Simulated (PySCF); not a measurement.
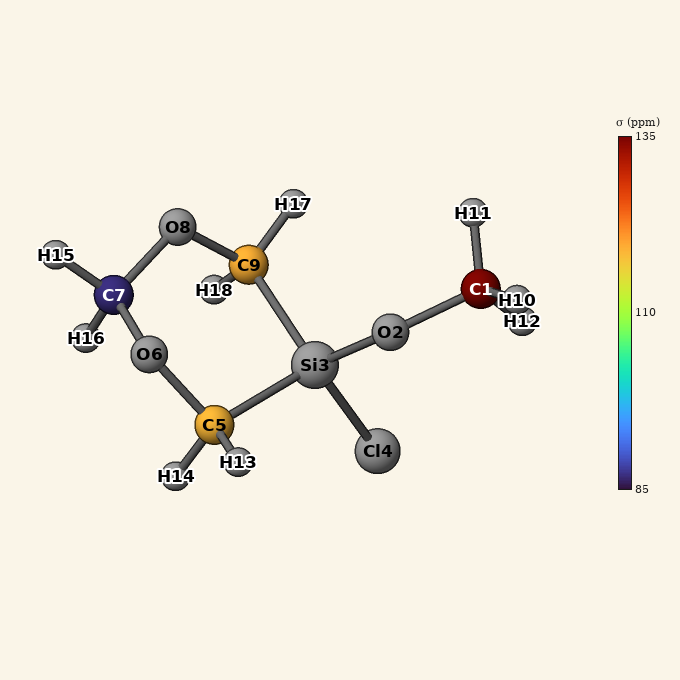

Atoms are coloured by their isotropic NMR shieldings (C only, the others grey). The geometry was computed by an optimisation with GFN2-xTB. No frequency run is at hand to confirm it as a minimum. Level of theory: GIAO PBE0/pcSseg-1 NMR shielding, non-relativistic, gas phase (PySCF 2.14.0).

> Which C atom is the most shielded (lowest chemical shift)?

C1 (134.3 ppm).

> Which C atom is the least shielded (highest chemical shift)?

C7 (87.1 ppm).

> How wide is the range of C shifts?

47.2 ppm.

List the isotropic NMR shieldings of the C atoms.

| atom | σ (ppm) |
| --- | --- |
| C1 | 134.3 |
| C5 | 118.5 |
| C7 | 87.1 |
| C9 | 119.0 |

The geometry is semi-empirical. Around Si such bond lengths and angles can be off by a tenth of an ångström or more and by several degrees, and values that hang on the shape move with them.

Time and hardware: the PBE0/pcSseg-1 NMR shielding run behind this (18 atoms in its input) took 38 s (wall time) on one thread of Intel Xeon 6975P-C, with a peak memory of 0.96 GiB. The host was shared with other jobs, which can slow a run.
